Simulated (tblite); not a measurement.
**Geometry relaxation of CH$_{11}$PS$_{2}$Si$_{3}$ (part 4 of 4)**

CH$_{11}$PS$_{2}$Si$_{3}$; GFN2-xTB geometry optimisation, gas phase (tblite 0.8.0). It belongs to a series of runs on one base structure; here: H on Si replaced by SSiH3.

Geometry of the input (Å):
```
C  -3.6523  -0.1950  0.7738
S  -3.0056  1.1880  -0.2348
Si -1.8552  0.2138  -1.7878
P  -0.6501  -1.3159  -0.7588
Si 1.2046  -0.2793  -0.1162
S  2.1792  -1.2439  1.5029
Si 4.2076  -0.4888  1.5314
H  -4.6722  -0.3776  0.3987
H  -3.6027  0.0005  1.8543
H  -3.0791  -1.1263  0.5821
H  -2.7464  -0.3754  -2.8044
H  -0.9508  1.1767  -2.4275
H  -0.3361  -2.3381  -1.7353
H  2.0864  -0.2901  -1.3215
H  0.8752  1.1357  0.1380
H  4.5154  -0.1295  0.1462
H  5.1736  -1.5254  1.9059
H  4.2997  0.7122  2.3415
```

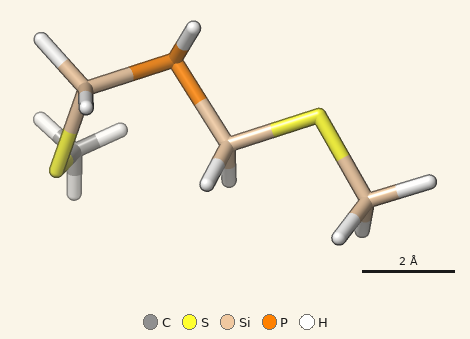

The geometry at step 220 of the log (stick view, seen at a tilt).

### Trajectory as extended XYZ, continued
```
18
Properties=species:S:1:pos:R:3:forces:R:3 step=198 energy=-599.57606
C    -3.0864    0.2391    0.7613   -0.0160   0.0020  -0.0070
S    -2.4868    1.3016   -0.5895    0.0100   0.0010   0.0060
Si   -1.7934   -0.1756   -1.9789   -0.0130  -0.0050  -0.0030
P    -0.7305   -1.7664   -0.8314   -0.0070   0.0130   0.0070
Si    0.8416   -0.4914    0.0976    0.0020   0.0030   0.0190
S     2.5743   -1.7338    0.3032    0.0100   0.0050  -0.0040
Si    3.9469   -0.4275    1.3122    0.0160  -0.0010   0.0020
H    -4.0145   -0.2363    0.4607   -0.0060  -0.0090  -0.0060
H    -3.2604    0.8809    1.6185    0.0130   0.0020  -0.0030
H    -2.3338   -0.5105    0.9966    0.0010   0.0040   0.0000
H    -2.9370   -0.7961   -2.6454   -0.0010  -0.0130   0.0000
H    -0.9977    0.6112   -2.9117    0.0000   0.0060   0.0020
H     0.0191   -2.1985   -1.9022    0.0020  -0.0040  -0.0090
H     1.2404    0.7080   -0.6394   -0.0020   0.0010  -0.0020
H     0.3725   -0.1084    1.4286    0.0090   0.0020  -0.0040
H     4.2197    0.7011    0.4311   -0.0040  -0.0090   0.0090
H     5.1041   -1.2751    1.5318   -0.0130   0.0010  -0.0080
H     3.3131    0.0192    2.5451    0.0000   0.0000   0.0010
18
Properties=species:S:1:pos:R:3:forces:R:3 step=204 energy=-599.57660
C    -3.0709    0.2552    0.7541    0.0110   0.0060  -0.0050
S    -2.4702    1.3052   -0.6058   -0.0030  -0.0050  -0.0020
Si   -1.7942   -0.1879   -1.9874   -0.0040   0.0040  -0.0070
P    -0.7316   -1.7701   -0.8289    0.0100  -0.0110  -0.0090
Si    0.8360   -0.4951    0.1067    0.0060  -0.0050  -0.0020
S     2.5831   -1.7235    0.2756   -0.0100   0.0100  -0.0030
Si    3.9375   -0.4251    1.3171    0.0070   0.0020   0.0000
H    -4.0112   -0.2050    0.4680   -0.0020  -0.0010  -0.0030
H    -3.2180    0.9009    1.6132   -0.0030   0.0010   0.0000
H    -2.3261   -0.5058    0.9783   -0.0100  -0.0050   0.0050
H    -2.9420   -0.8169   -2.6378   -0.0090  -0.0060  -0.0030
H    -1.0070    0.5926   -2.9328    0.0030  -0.0020   0.0020
H     0.0229   -2.2125   -1.8935   -0.0140   0.0130   0.0110
H     1.2141    0.7209   -0.6137    0.0030   0.0000   0.0000
H     0.3721   -0.1400    1.4465    0.0080   0.0050   0.0110
H     4.1621    0.7438    0.4771    0.0030   0.0080   0.0060
H     5.1195   -1.2510    1.4735   -0.0020  -0.0040   0.0070
H     3.3151   -0.0442    2.5782    0.0080  -0.0090  -0.0080
18
Properties=species:S:1:pos:R:3:forces:R:3 step=209 energy=-599.57693
C    -3.0602    0.2704    0.7463   -0.0090  -0.0050  -0.0020
S    -2.4717    1.3066   -0.6288    0.0010  -0.0090   0.0030
Si   -1.7984   -0.2004   -1.9962    0.0030  -0.0120   0.0000
P    -0.7336   -1.7734   -0.8237   -0.0170   0.0160   0.0040
Si    0.8305   -0.4970    0.1164   -0.0030   0.0170   0.0020
S     2.5914   -1.7087    0.2456    0.0170  -0.0010   0.0020
Si    3.9359   -0.4248    1.3196   -0.0210  -0.0090  -0.0270
H    -4.0140   -0.1743    0.4806   -0.0060   0.0030  -0.0010
H    -3.1786    0.9194    1.6071   -0.0030   0.0050   0.0040
H    -2.3262   -0.5046    0.9572    0.0020   0.0020   0.0040
H    -2.9465   -0.8419   -2.6360    0.0060   0.0090  -0.0010
H    -1.0116    0.5748   -2.9468   -0.0040  -0.0140   0.0000
H     0.0226   -2.2164   -1.8849    0.0080   0.0010  -0.0070
H     1.1905    0.7319   -0.5916    0.0000   0.0000   0.0000
H     0.3806   -0.1602    1.4668    0.0050  -0.0080  -0.0080
H     4.1190    0.7822    0.5264    0.0060   0.0230  -0.0020
H     5.1390   -1.2246    1.4277    0.0230  -0.0290   0.0020
H     3.3228   -0.1175    2.6027   -0.0070   0.0100   0.0290
18
Properties=species:S:1:pos:R:3:forces:R:3 step=214 energy=-599.57721
C    -3.0584    0.2746    0.7441   -0.0050  -0.0050   0.0100
S    -2.4689    1.3057   -0.6339    0.0000   0.0000   0.0010
Si   -1.7991   -0.2053   -1.9983    0.0010   0.0050   0.0020
P    -0.7375   -1.7728   -0.8189    0.0150  -0.0010   0.0050
Si    0.8310   -0.4960    0.1162    0.0000  -0.0030  -0.0090
S     2.5974   -1.7031    0.2312    0.0000   0.0050  -0.0040
Si    3.9345   -0.4243    1.3189    0.0000  -0.0040   0.0110
H    -4.0167   -0.1630    0.4831   -0.0090  -0.0020  -0.0030
H    -3.1682    0.9245    1.6054   -0.0060   0.0100   0.0030
H    -2.3293   -0.5054    0.9537    0.0020   0.0000  -0.0030
H    -2.9469   -0.8452   -2.6384   -0.0050   0.0010  -0.0050
H    -1.0091    0.5640   -2.9503    0.0000  -0.0050  -0.0070
H     0.0169   -2.2200   -1.8803    0.0040  -0.0010   0.0030
H     1.1848    0.7369   -0.5880   -0.0040  -0.0020   0.0020
H     0.3894   -0.1708    1.4716   -0.0010   0.0010  -0.0010
H     4.1009    0.7996    0.5470    0.0120   0.0050  -0.0010
H     5.1442   -1.2191    1.4138   -0.0050  -0.0020  -0.0080
H     3.3264   -0.1385    2.6113    0.0010  -0.0020   0.0020
18
Properties=species:S:1:pos:R:3:forces:R:3 step=220 energy=-599.57762
C    -3.0572    0.2813    0.7420   -0.0010   0.0080  -0.0160
S    -2.4562    1.3027   -0.6392   -0.0050   0.0100  -0.0090
Si   -1.8004   -0.2174   -2.0014   -0.0030   0.0020   0.0060
P    -0.7348   -1.7739   -0.8109   -0.0020  -0.0140  -0.0120
Si    0.8273   -0.4853    0.1163    0.0040  -0.0020   0.0040
S     2.6012   -1.6829    0.2030    0.0140   0.0060  -0.0020
Si    3.9340   -0.4270    1.3220   -0.0010   0.0000   0.0000
H    -4.0206   -0.1445    0.4792    0.0010  -0.0010   0.0140
H    -3.1588    0.9361    1.6012   -0.0030  -0.0160  -0.0100
H    -2.3358   -0.5067    0.9493   -0.0110   0.0060   0.0140
H    -2.9545   -0.8554   -2.6335    0.0050   0.0020   0.0050
H    -1.0100    0.5391   -2.9634   -0.0060   0.0010   0.0000
H     0.0230   -2.2258   -1.8682    0.0010   0.0000   0.0080
H     1.1632    0.7551   -0.5826    0.0020   0.0020   0.0010
H     0.3985   -0.1739    1.4792   -0.0040   0.0000  -0.0050
H     4.0910    0.8212    0.5879    0.0040   0.0050  -0.0010
H     5.1501   -1.2146    1.3817    0.0030  -0.0090  -0.0010
H     3.3313   -0.1865    2.6258    0.0000  -0.0020   0.0030
18
Properties=species:S:1:pos:R:3:forces:R:3 step=226 energy=-599.57807
C    -3.0619    0.2916    0.7345    0.0020   0.0090   0.0000
S    -2.4693    1.2995   -0.6602   -0.0120   0.0050   0.0030
Si   -1.8073   -0.2302   -2.0074    0.0100  -0.0140  -0.0040
P    -0.7337   -1.7715   -0.8024   -0.0080  -0.0060  -0.0050
Si    0.8239   -0.4748    0.1214    0.0150   0.0040   0.0090
S     2.6147   -1.6512    0.1662   -0.0040  -0.0050  -0.0130
Si    3.9453   -0.4321    1.3259   -0.0010   0.0060  -0.0040
H    -4.0343   -0.1240    0.4912   -0.0080  -0.0110  -0.0080
H    -3.1440    0.9506    1.5917   -0.0050   0.0160   0.0100
H    -2.3475   -0.5028    0.9403    0.0020  -0.0050  -0.0060
H    -2.9550   -0.8816   -2.6374    0.0000   0.0020   0.0120
H    -1.0233    0.5210   -2.9787    0.0010   0.0030   0.0030
H     0.0297   -2.2272   -1.8535    0.0020  -0.0020  -0.0020
H     1.1372    0.7769   -0.5670    0.0030   0.0070  -0.0020
H     0.4098   -0.1821    1.4932   -0.0040  -0.0070  -0.0080
H     4.0975    0.8457    0.6441   -0.0020   0.0080  -0.0070
H     5.1630   -1.2185    1.3466    0.0130  -0.0120   0.0040
H     3.3466   -0.2477    2.6399   -0.0040   0.0010   0.0170
18
Properties=species:S:1:pos:R:3:forces:R:3 step=231 energy=-599.57847
C    -3.0704    0.2975    0.7326    0.0000  -0.0010  -0.0060
S    -2.4728    1.3035   -0.6613    0.0080  -0.0080  -0.0120
Si   -1.8084   -0.2317   -2.0041   -0.0140   0.0000   0.0060
P    -0.7281   -1.7723   -0.8051    0.0100   0.0140   0.0170
Si    0.8326   -0.4773    0.1200   -0.0110   0.0070  -0.0120
S     2.6288   -1.6444    0.1470    0.0100   0.0020  -0.0010
Si    3.9513   -0.4331    1.3260   -0.0020  -0.0070   0.0140
H    -4.0381   -0.1256    0.4819    0.0010  -0.0050   0.0000
H    -3.1638    0.9594    1.5868   -0.0020   0.0050   0.0010
H    -2.3523   -0.4919    0.9452   -0.0040   0.0020   0.0010
H    -2.9628   -0.8878   -2.6167   -0.0010   0.0000   0.0020
H    -1.0374    0.5162   -2.9880    0.0040   0.0050   0.0080
H     0.0338   -2.2251   -1.8580    0.0030  -0.0040  -0.0110
H     1.1400    0.7815   -0.5591   -0.0050  -0.0010   0.0030
H     0.4188   -0.1997    1.4945    0.0000  -0.0020   0.0020
H     4.1096    0.8528    0.6610   -0.0030   0.0020  -0.0160
H     5.1672   -1.2235    1.3477    0.0030   0.0000   0.0050
H     3.3432   -0.2569    2.6380    0.0040  -0.0080  -0.0010
18
Properties=species:S:1:pos:R:3:forces:R:3 step=236 energy=-599.57878
C    -3.0796    0.3024    0.7277   -0.0100  -0.0070   0.0050
S    -2.4682    1.3047   -0.6629   -0.0070   0.0020   0.0080
Si   -1.8148   -0.2376   -2.0010    0.0080  -0.0030   0.0020
P    -0.7200   -1.7691   -0.8025    0.0000  -0.0030  -0.0150
Si    0.8398   -0.4702    0.1156    0.0110  -0.0020   0.0070
S     2.6434   -1.6292    0.1258   -0.0070   0.0100   0.0000
Si    3.9609   -0.4373    1.3304   -0.0120  -0.0050  -0.0040
H    -4.0427   -0.1261    0.4679   -0.0010   0.0040  -0.0060
H    -3.1865    0.9666    1.5790    0.0060  -0.0020  -0.0120
H    -2.3630   -0.4852    0.9516    0.0080   0.0090   0.0030
H    -2.9747   -0.8981   -2.5974   -0.0040  -0.0030  -0.0020
H    -1.0527    0.5069   -2.9947   -0.0010   0.0000   0.0080
H     0.0358   -2.2213   -1.8614   -0.0020   0.0010   0.0110
H     1.1338    0.7958   -0.5550    0.0010   0.0030  -0.0030
H     0.4334   -0.2060    1.4953    0.0010  -0.0010  -0.0010
H     4.1251    0.8541    0.6774   -0.0020   0.0040  -0.0050
H     5.1747   -1.2301    1.3512    0.0110  -0.0060   0.0020
H     3.3466   -0.2785    2.6413   -0.0010  -0.0020   0.0030
18
Properties=species:S:1:pos:R:3:forces:R:3 step=242 energy=-599.57893
C    -3.0854    0.3023    0.7277    0.0020   0.0020   0.0010
S    -2.4794    1.3035   -0.6656   -0.0010   0.0050  -0.0040
Si   -1.8147   -0.2384   -1.9987    0.0040  -0.0010  -0.0050
P    -0.7187   -1.7666   -0.7982    0.0010   0.0000   0.0050
Si    0.8425   -0.4661    0.1162   -0.0040   0.0030  -0.0010
S     2.6495   -1.6183    0.1052    0.0020  -0.0030   0.0020
Si    3.9631   -0.4404    1.3273    0.0000  -0.0040  -0.0060
H    -4.0448   -0.1339    0.4679    0.0020  -0.0040  -0.0010
H    -3.1975    0.9705    1.5748   -0.0030   0.0010   0.0010
H    -2.3610   -0.4766    0.9564   -0.0020  -0.0030   0.0030
H    -2.9696   -0.9029   -2.6005   -0.0030  -0.0020   0.0000
H    -1.0499    0.5077   -2.9887    0.0010   0.0030   0.0020
H     0.0372   -2.2206   -1.8555    0.0010  -0.0010   0.0010
H     1.1264    0.8047   -0.5501    0.0000  -0.0010   0.0010
H     0.4446   -0.2118    1.5002    0.0010   0.0000  -0.0020
H     4.1426    0.8501    0.6762    0.0000   0.0030   0.0010
H     5.1721   -1.2411    1.3626    0.0010  -0.0010  -0.0020
H     3.3343   -0.2806    2.6311   -0.0010   0.0010   0.0040
```

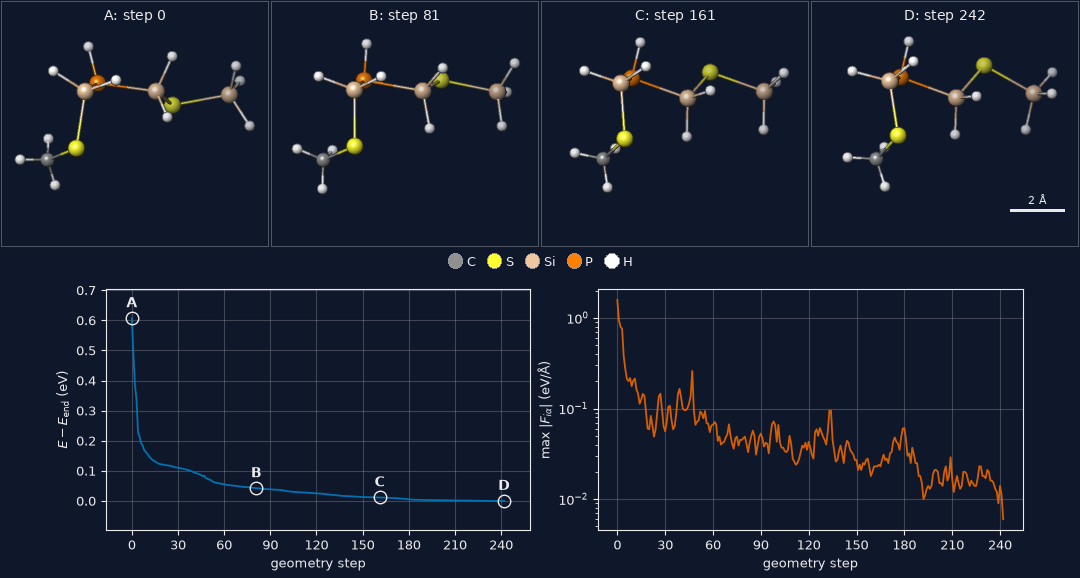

Frames of the relaxation (ball-and-stick view, seen at a tilt) above the curves, on which the letters mark them (steps are counted from 0).

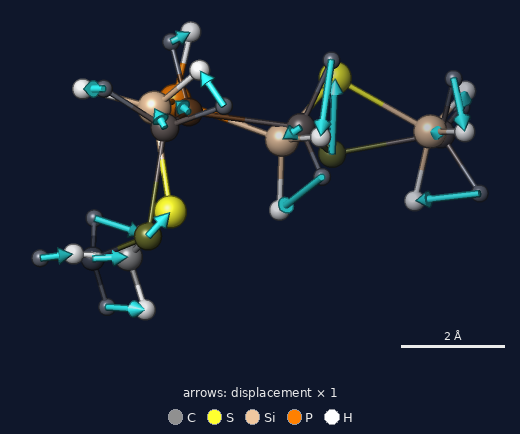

Start (faint) and end (solid) with the displacements as teal arrows, at true length (ball-and-stick view, seen at a tilt). The two geometries are laid on each other by the best rigid fit. H15 moves most after the best rigid fit: 1.97 Å. Largest moves by element: H 1.97 Å, S 1.53 Å, C 0.73 Å, Si 0.49 Å, P 0.46 Å. Distances before and after: P4–H13 1.448 → 1.377 Å, Si5–H14 1.493 → 1.463 Å, Si3–P4 2.203 → 2.231 Å, C1–H10 1.110 → 1.088 Å. Among the angles that change: Si5–P4–H13 110.1° → 97.1°, Si3–P4–H13 107.1° → 94.7°, P4–Si5–H14 104.9° → 117.1°. After 242 geometry steps the energy has fallen by 0.607 eV. Largest force component: 1.6 eV/Å at the start, 0.006 eV/Å at the end. (Atoms are counted from 1 in the order of the input.)

### Results in brief

- outcome: converged
- total energy: −599.5789 eV
- wall time: 4.5 s
- peak memory: 0.18 GiB

Hardware used: one thread of Intel Xeon Platinum 8375C. The host was shared with other jobs.
